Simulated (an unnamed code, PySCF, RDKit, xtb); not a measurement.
**CH4FNO: a search for the lowest isomer**

Only the formula CH4FNO is given. Aim: find the structure of lowest free energy at 298.15 K, then its properties.

The funnel: GFN2-xTB relaxations, single points with a density functional, relaxations at B3LYP/6-31G*, harmonic vibrations, and a last energy at a higher level. All values are calculated.

4 further runs of the same task are left out: 4 set aside as unsound or not needed.

## Step 1: Possible bonding patterns

A program enumerates the bonding patterns with one Lewis structure each (two rings at most, one unusual centre or charged pair), with their diastereomers. O–O, O–halogen and N–halogen bonds and N–N–N chains are not drawn. That gives 6 candidates.

| label | SMILES | spin |
| --- | --- | --- |
| c031 | O[NH2+][CH-]F | singlet |
| c079 | ONCF | singlet |
| c402 | [O-][NH2+]CF | singlet |
| c895 | N[C@H](O)F | singlet |
| c899 | NOCF | singlet |
| c957 | [NH3+][C-](O)F | singlet |

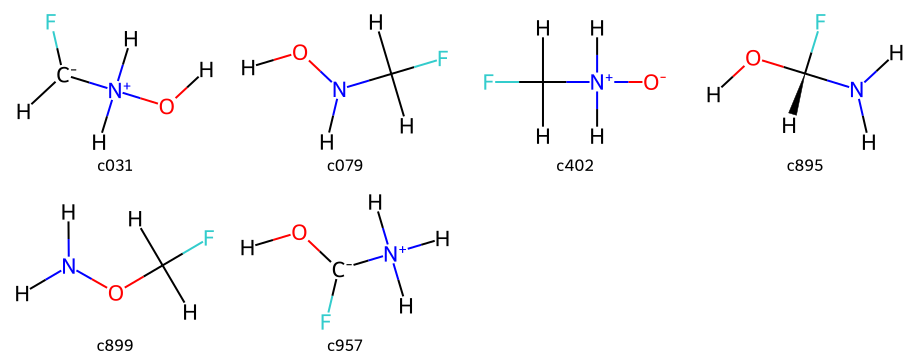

Structural formulas of the candidates.

Candidates are built by distance geometry, with a force field where one applies, in up to four conformers (letters a to d). 1 start with atoms placed at random is added, to find patterns that the rules miss.

## Step 2: First filter: tight binding

All 11 starts are relaxed the same way. One of them, c402b (enumerated, embedded by distance geometry and MMFF94), in full:

Input file start.xyz:

```xyz
8
c402b
C     -0.421208    -0.410955    -1.417491
F     -1.500229     0.370100    -1.240532
N     -0.457513    -0.985889    -2.782134
O     -1.247776    -2.123600    -2.846093
H     -0.793588    -0.244245    -3.361093
H      0.524211    -1.168739    -3.065726
H      0.461254     0.230468    -1.372526
H     -0.427328    -1.175564    -0.689473
```

On the command line:

```sh
xtb start.xyz --gfn 2 --opt
```

Standard output, shortened:

```text
* xtb version 6.7.1
[...]
          :  # basis functions                  20          :
[...]
          :  # electrons                        26          :
[...]
          :  Hamiltonian                  GFN2-xTB          :
[...]
          :  net charge                          0          :
          :  unpaired electrons                  0          :
[...]
   *** convergence criteria satisfied after 10 iterations ***
[...]
   *** GEOMETRY OPTIMIZATION CONVERGED AFTER 23 ITERATIONS ***
[...]
   *** convergence criteria satisfied after 3 iterations ***
[...]
         ::                     SUMMARY                     ::
         :::::::::::::::::::::::::::::::::::::::::::::::::::::
         :: total energy             -15.783041039842 Eh    ::
         :: gradient norm              0.000249517222 Eh/a0 ::
         :: HOMO-LUMO gap              7.791005102303 eV    ::
         ::.................................................::
         :: SCC energy               -15.867077971375 Eh    ::
         :: -> isotropic ES            0.085582804916 Eh    ::
         :: -> anisotropic ES          0.006754898150 Eh    ::
         :: -> anisotropic XC         -0.009021468254 Eh    ::
         :: -> dispersion             -0.002572087426 Eh    ::
         :: repulsion energy           0.084036931533 Eh    ::
         :: add. restraining           0.000000000000 Eh    ::
         :: total charge              -0.000000000000 e     ::
         :::::::::::::::::::::::::::::::::::::::::::::::::::::
[...]
        13        2.0000           -0.3605264              -9.8104 (HOMO)
        14                         -0.0742122              -2.0194 (LUMO)
[...]
     #   Z          covCN         q      C6AA      α(0)
     1   6 C        3.538     0.133    19.427     6.463
     2   9 F        0.784    -0.237    11.621     4.027
     3   7 N        3.541     0.172    18.357     6.363
     4   8 O        0.922    -0.636    26.987     6.967
     5   1 H        0.857     0.177     1.230     1.737
     6   1 H        0.857     0.178     1.228     1.736
     7   1 H        0.924     0.107     1.726     2.054
     8   1 H        0.924     0.106     1.732     2.058
[...]
     #   Z sym  total        # sym  WBO       # sym  WBO       # sym  WBO
 ---------------------------------------------------------------------------
     1   6 C    3.876 --     8 H    0.961     7 H    0.961     2 F    0.951
                             3 N    0.945
     2   9 F    1.025 --     1 C    0.951
     3   7 N    3.822 --     4 O    1.021     1 C    0.945     5 H    0.915
                             6 H    0.915
     4   8 O    1.176 --     3 N    1.021
     5   1 H    0.969 --     3 N    0.915
     6   1 H    0.968 --     3 N    0.915
     7   1 H    0.989 --     1 C    0.961
     8   1 H    0.989 --     1 C    0.961
 ---------------------------------------------------------------------------
[...]
molecular dipole:
                 x           y           z       tot (Debye)
 q only:       -0.232       1.199       0.195
   full:       -0.308       1.494       0.096       3.884
molecular quadrupole (traceless):
[...]
          | TOTAL ENERGY              -15.783041039842 Eh   |
          | GRADIENT NORM               0.000249517222 Eh/α |
          | HOMO-LUMO GAP               7.791005102303 eV   |
           -------------------------------------------------
[...]
```

## Step 3: The minima found

11 of the 11 relaxations converged; 2 ended on a minimum already found. 9 distinct structures remain:

| label | start | SMILES after | spin | energy (kcal/mol) | note |
| --- | --- | --- | --- | --- | --- |
| c895a | drawn | N[C@H](O)F | singlet | 0.0 |  |
| c079a | drawn | ONCF | singlet | 33.5 |  |
| c899b | drawn | NOCF | singlet | 36.3 |  |
| c079b | drawn | ONCF | singlet | 36.4 |  |
| c899a | drawn | NOCF | singlet | 41.3 |  |
| c957a | drawn | [NH3].[OH][C][F] ‡ | singlet | 54.4 | loosely bound |
| c647 | random | F.N.[C-]#[O+] | singlet | 62.1 | fell apart |
| c402b | drawn | [O-][NH2+]CF | singlet | 69.1 |  |
| c031a | drawn | [NH2+]=CF.[OH-] | singlet | 78.0 | fell apart |

‡ marks the bonded skeleton alone, with all bonds drawn single: no Lewis structure was assigned that passes a check against the bond lengths.

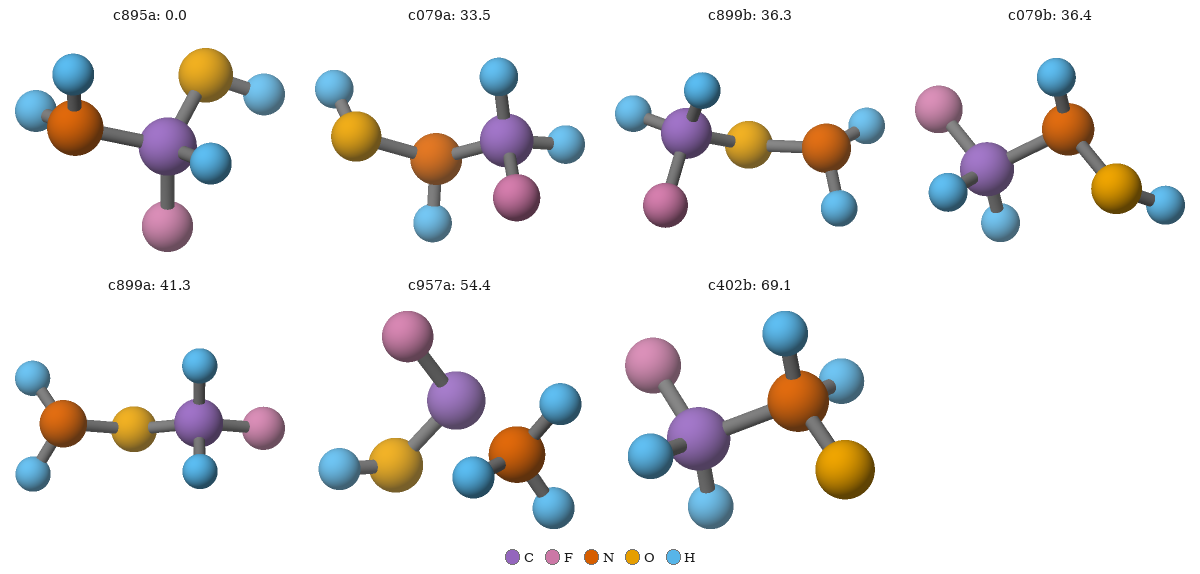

The 7 lowest minima that did not fall apart, with their GFN2-xTB energies in kcal/mol.

## Step 4: Second filter: single points

A choice of the minima (the low ones first, few conformers of a pattern, up to a cap) and the lowest that fell apart get a single point at r2SCAN-D4/def2-SVP on the tight-binding geometry, and one at HF/STO-3G for comparison. The lowest singlets are also tried as triplets at the same geometry (label ending in t). The first, c895a:

Input file input.yaml:

```yaml
crystal:
  periodic: [false, false, false]
  atoms:
    - {symbol: C, position_ang: [-0.693620, -0.508243, -2.384471]}
    - {symbol: F, position_ang: [-1.425359, -1.293065, -3.254574]}
    - {symbol: "N", position_ang: [0.613652, -1.037460, -2.301267]}
    - {symbol: O, position_ang: [-1.342407, -0.504643, -1.162393]}
    - {symbol: H, position_ang: [0.592058, -1.951872, -1.862924]}
    - {symbol: H, position_ang: [1.215695, -0.427001, -1.766743]}
    - {symbol: H, position_ang: [-0.666371, 0.495314, -2.847342]}
    - {symbol: H, position_ang: [-2.276819, -0.294553, -1.273241]}
basis:
  gaussian:
    orbitals: def2-SVP
scf:
  lower_state_search: off
hamiltonian:
  xc: {name: r2SCAN}
  dispersion: d4
```

On the command line:

```sh
dft run input.yaml --threads 1 --pin off --max-ram 2610MiB --events-out events.jsonl --progress --plain --runs-dir runs
```

Standard output, shortened:

```text
Warning: RAYON_NUM_THREADS=1 ignored (pool sized by the plan → 1); use --threads N
Functional definition: r2SCAN
  name "r2SCAN"
[...]
853 factors; their error is unknown
[...]
mean field -7346.82718598 eV, -269.9909192266 hartree, gradient 2.7e-6 eV, S^2 0.000000; 0 other end points of the search recorded, 0 dependent functions left out
reference -7346.82719300 eV, -269.9909194844 hartree; 17, 17 occupied and 59, 59 virtual orbitals, 853 factors
Total energy: -7346.85021735 eV, -269.9917656136 hartree
Checks for a lower state left out: stability, starts, cluster_reference, orbital_swaps, neighbouring_geometries, increment
```

It took 3.3 s on 1 thread of Intel Xeon at 2.50GHz (Skylake/Cascade Lake), shared host.

Relative energies in kcal/mol, each column from its lowest structure that stays in one piece:

| label | SMILES | spin | GFN2-xTB | HF/STO-3G | r2SCAN-D4/def2-SVP |
| --- | --- | --- | --- | --- | --- |
| c895a | N[C@H](O)F | singlet | 0.0 | 0.0 | 0.0 |
| c647 | F.N.[C-]#[O+] | singlet | 62.1 | 40.8 | 13.0 |
| c079a | ONCF | singlet | 33.5 | 22.2 | 45.4 |
| c899b | NOCF | singlet | 36.3 | 18.1 | 46.0 |
| c079b | ONCF | singlet | 36.4 | 23.2 | 50.8 |
| c895at | N[C@H](O)F | triplet | – | – | 173.6 |
| c899bt | NOCF | triplet | – | – | 188.5 |
| c079at | ONCF | triplet | – | – | 194.8 |

## Step 5: Refinement at B3LYP/6-31G*

3 candidates are relaxed at B3LYP/6-31G* (chosen among the lowest in one piece). The first, c895a:

Changes to input.yaml since step 4:

```diff
@@ -5,3 +5,3 @@
     - {symbol: F, position_ang: [-1.425359, -1.293065, -3.254574]}
-    - {symbol: "N", position_ang: [0.613652, -1.037460, -2.301267]}
+    - {symbol: N, position_ang: [0.613652, -1.037460, -2.301267]}
     - {symbol: O, position_ang: [-1.342407, -0.504643, -1.162393]}
@@ -13,7 +13,9 @@
   gaussian:
-    orbitals: def2-SVP
+    orbitals: 6-31G_st_-spherical.json
+total_charge: 0
+hamiltonian:
+  xc: {name: B3LYP}
 scf:
-  lower_state_search: off
-hamiltonian:
-  xc: {name: r2SCAN}
-  dispersion: d4
+  lower_state_search: "off"
+relax:
+  f_tol: 0.003
```

The basis set 6-31G* is read from a file made from the Basis Set Exchange's data (not shown).

On the command line:

```sh
dft run input.yaml --threads 1 --pin off --max-ram 2610MiB --events-out events.jsonl --progress --plain --runs-dir runs
```

Standard output, shortened:

```text
Warning: RAYON_NUM_THREADS=1 ignored (pool sized by the plan → 1); use --threads N
[...]
Functional definition: B3LYP
  name "B3LYP"
[...]
736 factors; integrals over basis functions are off by at most 3.5e-4 eV
[...]
mean field -7355.54289565 eV, -270.3112156493 hartree, gradient 4.9e-6 eV, S^2 0.000000; 0 other end points of the search recorded, 0 dependent functions left out
[...]
reference -7355.54305197 eV, -270.3112213938 hartree; 17, 17 occupied and 47, 47 virtual orbitals, 736 factors
relax step   1: F+E_penalty+E_count = -7355.54289565 eV  Δ(F+E_penalty+E_count) = +0.000e0 eV  max|allowed force component| = 7.231e-1 eV/Å  Δτ_max = 0.0000 Å  (14 SCF iters, accepted)
[...]
relax step   3: F+E_penalty+E_count = -7355.56481089 eV  Δ(F+E_penalty+E_count) = -5.049e-3 eV  max|allowed force component| = 7.298e-2 eV/Å  Δτ_max = 0.0199 Å  (20 SCF iters, accepted)
[...]
Total energy: -7355.56546999 eV, -270.3120452407 hartree
Atom 0 at    -0.698123    -0.516689    -2.399539 Å, force     0.000061     0.000412    -0.001067 eV/Å
Atom 1 at    -1.439714    -1.285598    -3.283189 Å, force    -0.000161    -0.000049     0.000564 eV/Å
Atom 2 at     0.615108    -1.049743    -2.315073 Å, force     0.000206     0.000089     0.000192 eV/Å
Atom 3 at    -1.337175    -0.548047    -1.155931 Å, force    -0.000259    -0.000428     0.000077 eV/Å
Atom 4 at     0.583074    -1.931557    -1.804294 Å, force    -0.000082     0.000113     0.000042 eV/Å
Atom 5 at     1.217121    -0.412857    -1.798903 Å, force    -0.000000    -0.000121     0.000021 eV/Å
Atom 6 at    -0.661173     0.500282    -2.812945 Å, force     0.000141    -0.000039     0.000140 eV/Å
Atom 7 at    -2.262289    -0.277314    -1.283079 Å, force     0.000093     0.000023     0.000031 eV/Å
Dipole moment:    -0.031125     0.277706     0.267516 e Å
Checks for a lower state left out: stability, starts, cluster_reference, orbital_swaps, neighbouring_geometries, increment
```

It took 38 s on 1 thread of Intel Xeon at 2.50GHz (Skylake/Cascade Lake), shared host.

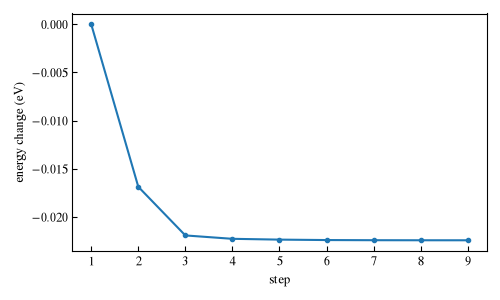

Energy along the run, all evaluated steps.

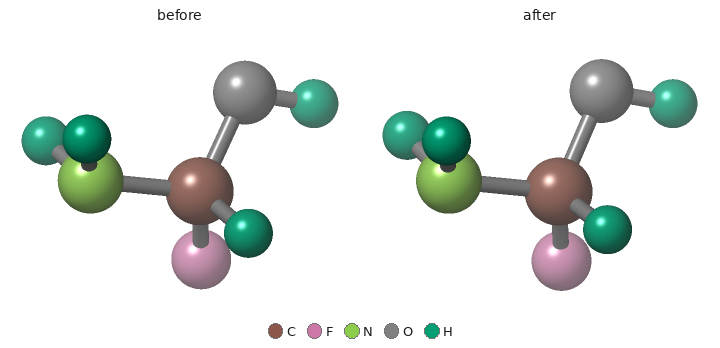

Before and after, at one scale.

After the run. Bond lengths: C1–F2 1.386 Å, C1–N3 1.420 Å, C1–O4 1.399 Å, N3–H5 1.020 Å, N3–H6 1.017 Å, C1–H7 1.098 Å, O4–H8 0.972 Å. Angles: F2–C1–N3 108.9°, F2–C1–O4 108.1°, N3–C1–O4 111.2°, F2–C1–H7 107.0°, N3–C1–H7 109.8°, O4–C1–H7 111.8°, C1–N3–H5 109.0°, C1–N3–H6 110.0°, C1–O4–H8 108.2°, H5–N3–H6 107.8°.

## Step 6: The relaxed candidates

| label | spin | r2SCAN-D4/def2-SVP (kcal/mol) | B3LYP/6-31G*, relaxed (kcal/mol) | time |
| --- | --- | --- | --- | --- |
| c895a | singlet | 0.0 | 0.0 | 38 s |
| c899b | singlet | 46.0 | 38.5 | 29 s |
| c079a | singlet | 45.4 | 39.8 | 30 s |

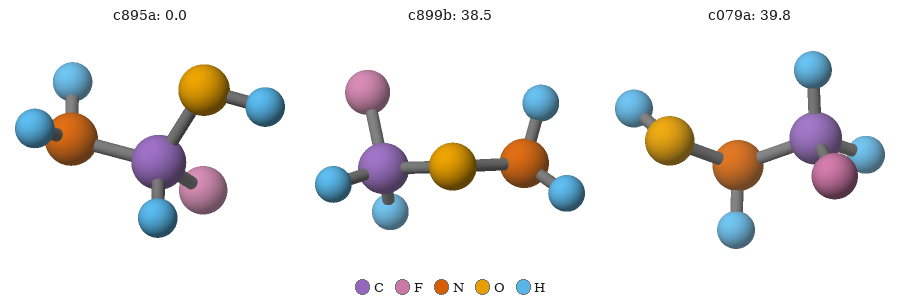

The relaxed structures, with energies at B3LYP/6-31G* in kcal/mol.

## Step 7: Are they minima? Harmonic frequencies

The lowest few in one piece go on as finalists. Harmonic vibrations at B3LYP/6-31G* test each finalist and give the zero-point energy and the thermal terms. The first, c895a:

Input file input.yaml:

```yaml
crystal:
  periodic: [false, false, false]
  atoms:
    - {symbol: C, position_ang: [-0.698123, -0.516689, -2.399539]}
    - {symbol: F, position_ang: [-1.439714, -1.285598, -3.283189]}
    - {symbol: "N", position_ang: [0.615108, -1.049743, -2.315073]}
    - {symbol: O, position_ang: [-1.337175, -0.548047, -1.155931]}
    - {symbol: H, position_ang: [0.583074, -1.931557, -1.804294]}
    - {symbol: H, position_ang: [1.217121, -0.412857, -1.798903]}
    - {symbol: H, position_ang: [-0.661173, 0.500282, -2.812945]}
    - {symbol: H, position_ang: [-2.262289, -0.277314, -1.283079]}
basis:
  gaussian:
    orbitals: 6-31G_st_-spherical.json
hamiltonian:
  xc: {name: B3LYP}
scf:
  lower_state_search: "off"
phonons: {}
```

The basis set 6-31G* is read from a file made from the Basis Set Exchange's data (not shown).

On the command line:

```sh
dft run input.yaml --threads 1 --pin off --max-ram 2610MiB --events-out events.jsonl --progress --plain --runs-dir runs
```

Standard output, shortened:

```text
Warning: RAYON_NUM_THREADS=1 ignored (pool sized by the plan → 1); use --threads N
[... 2 set-up lines as earlier in the session ...]
[...]
737 factors; integrals over basis functions are off by at most 3.5e-4 eV
[...]
mean field -7355.56531466 eV, -270.3120395323 hartree, gradient 7.5e-6 eV, S^2 0.000000; 0 other end points of the search recorded, 0 dependent functions left out
[...]
reference -7355.56547025 eV, -270.3120452502 hartree; 17, 17 occupied and 47, 47 virtual orbitals, 737 factors
[...]
737 factors; integrals over basis functions are off by at most 3.5e-4 eV
mean field -7355.56514422 eV, -270.3120332690 hartree, gradient 1.4e-6 eV, S^2 0.000000; 0 other end points of the search recorded, 0 dependent functions left out
[...]
reference -7355.56529985 eV, -270.3120389882 hartree; 17, 17 occupied and 47, 47 virtual orbitals, 737 factors
[...]
737 factors; integrals over basis functions are off by at most 3.5e-4 eV
[...]
Atom 1 at    -1.439714    -1.285598    -3.283189 Å, force    -0.000125    -0.000040     0.000616 eV/Å
Atom 2 at     0.615108    -1.049743    -2.315073 Å, force     0.000266     0.000040     0.000179 eV/Å
Atom 3 at    -1.337175    -0.548047    -1.155931 Å, force    -0.000283    -0.000416     0.000076 eV/Å
Atom 4 at     0.583074    -1.931557    -1.804294 Å, force    -0.000105     0.000133     0.000034 eV/Å
Atom 5 at     1.217121    -0.412857    -1.798903 Å, force     0.000006    -0.000124     0.000027 eV/Å
Atom 6 at    -0.661173     0.500282    -2.812945 Å, force     0.000150    -0.000045     0.000146 eV/Å
Atom 7 at    -2.262289    -0.277314    -1.283079 Å, force     0.000096    -0.000004     0.000040 eV/Å
Dipole moment:    -0.031126     0.277706     0.267516 e Å
Vibrations: 191.89 369.85 461.90 507.27 624.49 867.47 964.98 1090.62 1127.91 1239.61 1356.03 1392.99 1498.00 1691.98 3055.76 3485.96 3579.22 3713.87 cm⁻¹, zero-point energy 1.687413 eV
Checks for a lower state left out: stability, starts, cluster_reference, orbital_swaps, neighbouring_geometries, increment
```

It took 2.6 min on 1 thread of Intel Xeon at 2.50GHz (Skylake/Cascade Lake), shared host.

## Step 8: Zero-point energy and free-energy terms

At 298.15 K and 1 atm, ideal gas, rigid rotor and harmonic oscillator:

| label | SMILES | spin | point group | lowest mode (cm⁻¹) | zero-point (kcal/mol) | G − E (kcal/mol) |
| --- | --- | --- | --- | --- | --- | --- |
| c895a | N[C@H](O)F | singlet | C1 | 192 | 38.9 | 21.7 |
| c899b | NOCF | singlet | C1 | 147 | 39.1 | 21.6 |
| c079a | ONCF | singlet | C1 | 179 | 38.9 | 21.6 |

Chiral structures get −RT ln 2 for their mirror image.

## Step 9: The final energy

Single points at CCSD(T)/def2-TZVP on the refined geometries decide the order.

c895a, CCSD(T)/def2-TZVP:

Changes to input.yaml since step 7:

```diff
@@ -12,8 +12,3 @@
 basis:
-  gaussian:
-    orbitals: 6-31G_st_-spherical.json
-hamiltonian:
-  xc: {name: B3LYP}
-scf:
-  lower_state_search: "off"
-phonons: {}
+  gaussian: {orbitals: def2-TZVP}
+correlation: {method: ccsd_t, frozen_orbitals: {F: 1, "N": 1, O: 1, C: 1, H: 0}}
```

On the command line:

```sh
dft run input.yaml --threads 1 --pin off --max-ram 2610MiB --events-out events.jsonl --progress --plain --runs-dir runs
```

Standard output, shortened:

```text
Warning: RAYON_NUM_THREADS=1 ignored (pool sized by the plan → 1); use --threads N
Functional definition: HF
  name "HF"
[...]
1024 factors; integrals over basis functions are off by at most 1.1e-3 eV
[...]
mean field -7321.63849751 eV, -269.0652519987 hartree, gradient 1.7e-6 eV, S^2 0.000000; 0 other end points of the search recorded, 0 dependent functions left out
4 core orbitals not correlated: weight in the atoms' cores, before any rotation towards them, 1.000 or more for the frozen orbitals, at most 0.000 for the correlated occupied ones
reference -7321.63849751 eV, -269.0652519987 hartree; 13, 13 occupied and 131, 131 virtual orbitals, 1024 factors
second order -23.42621544 eV of doubles, -0.00000000 eV of singles
cycle   1  -23.33858573 eV  change    8.8e-2 eV  update   9.1e-2
[...]
cycle   9  -23.92084278 eV  change   -2.4e-6 eV  update   1.5e-5
perturbative correction -0.82391451 eV, -0.0302782998 hartree
Total energy: -7346.38325481 eV, -269.9746050567 hartree
```

Run time: 72 s. Hardware: 1 thread of Intel Xeon at 2.50GHz (Skylake/Cascade Lake), shared host; peak memory 1.1 GiB.

## Step 10: c899b at CCSD(T)/def2-TZVP

Input file input.yaml:

```yaml
crystal:
  periodic: [false, false, false]
  atoms:
    - symbol: C
      position_ang: [-0.810818, -0.483075, -1.169012]
    - symbol: F
      position_ang: [0.292409, 0.277162, -0.815800]
    - symbol: "N"
      position_ang: [-0.306513, -0.786563, -3.394951]
    - symbol: O
      position_ang: [-0.480649, -1.437286, -2.110397]
    - symbol: H
      position_ang: [-0.592447, -1.524561, -4.039908]
    - symbol: H
      position_ang: [0.709396, -0.715604, -3.491773]
    - symbol: H
      position_ang: [-1.142345, -1.042451, -0.288408]
    - symbol: H
      position_ang: [-1.575653, 0.202779, -1.547361]
basis:
  gaussian: {orbitals: def2-TZVP}
correlation: {method: ccsd_t, frozen_orbitals: {F: 1, "N": 1, O: 1, C: 1, H: 0}}
magnetization: {spin_polarized: false}
```

On the command line:

```sh
dft run input.yaml --threads 1 --pin off --max-ram 2610MiB --events-out events.jsonl --progress --plain --runs-dir runs
```

Standard output, shortened:

```text
Warning: RAYON_NUM_THREADS=1 ignored (pool sized by the plan → 1); use --threads N
[... 2 set-up lines as earlier in the session ...]
[...]
1020 factors; integrals over basis functions are off by at most 1.3e-3 eV
[...]
mean field -7319.59943628 eV, -268.9903178807 hartree, gradient 2.1e-6 eV, S^2 0.000000; 0 other end points of the search recorded, 0 dependent functions left out
4 core orbitals not correlated: weight in the atoms' cores, before any rotation towards them, 1.000 or more for the frozen orbitals, at most 0.000 for the correlated occupied ones
reference -7319.59943628 eV, -268.9903178807 hartree; 13, 13 occupied and 131, 131 virtual orbitals, 1020 factors
second order -23.43608712 eV of doubles, -0.00000000 eV of singles
cycle   1  -23.36317992 eV  change    7.3e-2 eV  update   9.7e-2
[...]
cycle   9  -24.01731987 eV  change   -9.0e-6 eV  update   2.0e-5
perturbative correction -0.85524595 eV, -0.0314297091 hartree
Total energy: -7344.47200211 eV, -269.9043678157 hartree
```

Run time: 74 s. Hardware: 1 thread of Intel Xeon at 2.50GHz (Skylake/Cascade Lake), shared host; peak memory 1.1 GiB.

(Continued in part 2 of 2.)
